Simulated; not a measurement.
# Calculations on SnNH₇

Part 1: Relaxation

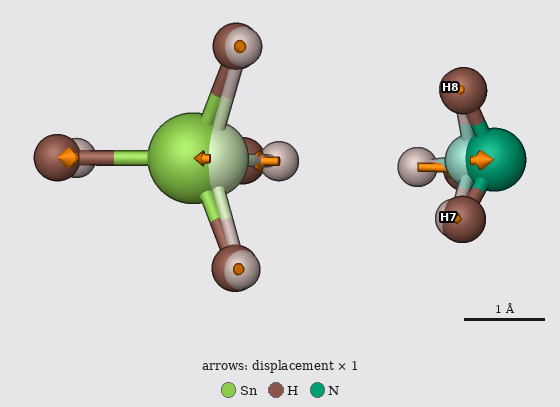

This is a relaxation of SnNH$_{7}$. The starting structure is drawn faded, the final one solid; orange arrows show the displacements, at their true length. The two geometries are superimposed by the best rigid fit.

A ball-and-stick model, seen at a tilt.

The run was meant to prepare an end point of a later path (reaction) calculation, from a guessed geometry; whether the relaxed structure still is that end point isn't judged here.

Level of theory: RKS B3LYP/def2-SVP. Set-up: no spin polarisation; force threshold 0.03 eV/Å; at most 50 steps.

Question: Describe the change and its energy.

Answer: The energy falls by 0.141 eV in 6 accepted moves (7 points after the start). Largest force component: 0.91 eV/Å at the start, 0.004 eV/Å at the end. The line search rejected the trial step at point 6 of the run, counted from 0. The forces were under the threshold at step 4 (counted from 0), but the run went on from there. An H atom moves most after the best rigid fit: 0.62 Å. Largest moves by element: H 0.62 Å, N 0.33 Å, Sn 0.22 Å. Near-neighbour distances that change, for instance: H–Sn 1.733 → 1.716 Å, H–N 1.037 → 1.021 Å.

Part 2: Relaxation

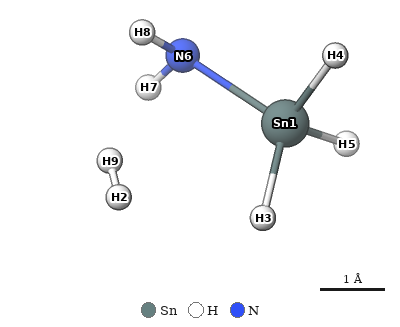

SnNH₇, before the relaxation. A ball-and-stick model, seen at a tilt.

The run was meant to prepare an end point of a later path (reaction) calculation, from a guessed geometry; whether the relaxed structure still is that end point isn't judged here.

All numbers below come from RKS B3LYP/def2-SVP.

The input:
```yaml
crystal:
  periodic: [false, false, false]
  atoms:
    - { symbol: Sn, position_ang: [-0.537501, 0.055313, -0.474873] }
    - { symbol: H, position_ang: [-0.097835, -0.077339, 2.443101] }
    - { symbol: H, position_ang: [0.943456, -0.132586, 0.390271] }
    - { symbol: H, position_ang: [-0.551743, 1.569869, -1.289036] }
    - { symbol: H, position_ang: [-0.714626, -1.25387, -1.573564] }
    - { symbol: "N", position_ang: [-2.299048, 0.005834, 0.64067] }
    - { symbol: H, position_ang: [-2.447928, -0.866282, 1.149847] }
    - { symbol: H, position_ang: [-2.414152, 0.785123, 1.288728] }
    - { symbol: H, position_ang: [-0.809323, -0.086063, 2.353356] }
basis:
  gaussian: { orbitals: def2-SVP }
hamiltonian:
  xc: b3lyp
relax:
  f_tol: 0.03
  max_steps: 50
```

Command:
```bash
dft run input.yaml --threads 1 --pin off --max-ram 2048MiB --backend cpu --events-out ev --progress --plain --runs-dir out
```

> Predict the outcome.

The atom that moves furthest after the best rigid fit is H2 (1.29 Å). By element the largest moves are H 1.29 Å, Sn 0.36 Å, N 0.20 Å. Among the contacts that change: H2–H9 0.717 → 0.762 Å, Sn1–N6 2.086 → 2.063 Å, Sn1–H3 1.725 → 1.730 Å. Bond angles that change, for instance: H3–Sn1–N6 117.0° → 114.4°. After 14 accepted moves (17 points after the start) the energy has fallen by 27.7 kJ/mol. The largest force component goes from 1.8 to 0.016 eV/Å. The line search rejected the trial steps at points 5, 10, 12 of the run, counted from 0. The forces were under the threshold at step 6 (counted from 0), but the run went on from there.

Final geometry:

```xyz
9

Sn   -0.5870    0.0696   -0.8300
H    -0.4226   -0.1858    3.6871
H     0.9720   -0.0603   -0.0909
H    -0.7179    1.5728   -1.6503
H    -0.8439   -1.2595   -1.8871
N    -2.1656    0.0306    0.4983
H    -2.2320   -0.8300    1.0418
H    -2.1752    0.8104    1.1558
H    -0.7565   -0.1478    3.0038
```

After the run, drawn alike:

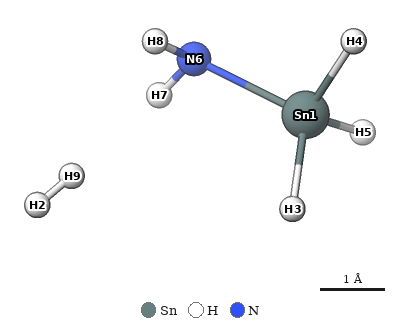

Part 3: Path

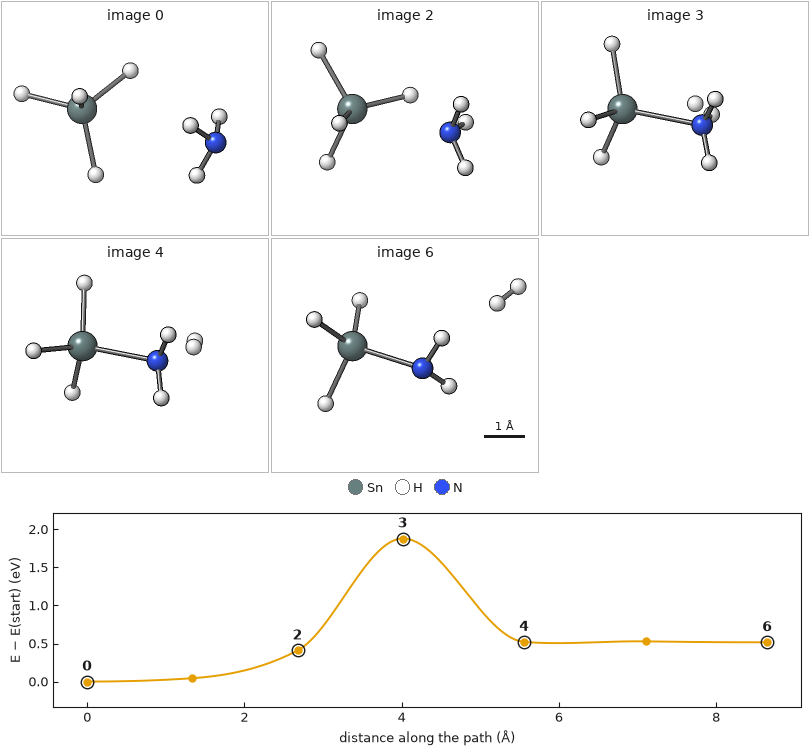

A search for the minimum-energy path of SnNH₇, made up at the start of SnH4 and NH3 by the nudged elastic band. Images are numbered from 0 (start) to 6 (end). The picture is a ball-and-stick view, seen at a tilt.

These are results of RKS B3LYP/def2-SVP, not measurements. Settings: 5 movable images; climbing image; force threshold 0.03 eV/Å; iteration limit 60; starting path through a guess of the saddle point.

Q: Read off the barrier and say what moves.

A: The energy climbs by 1.88 eV to image 3 and then falls by 1.36 eV, so the end point sits at +0.52 eV. Breaking: H–N (1.02 → 2.88 Å), H–Sn (1.72 → 4.53 Å). Forming: H–H (2.94 → 0.76 Å), N–Sn (3.81 → 2.06 Å). The band is converged. At the top, the vibrational analysis gives one imaginary mode (1494i cm⁻¹), as a transition state must have.

Limits of the set-up: the start holds two separate molecules, 2.9 Å apart at their closest, whose relative position is a soft coordinate and is computed without a dispersion correction.

Cost: 5.7 min on 1 thread of Arm Neoverse V2 (shared host), peak memory 0.17 GiB.
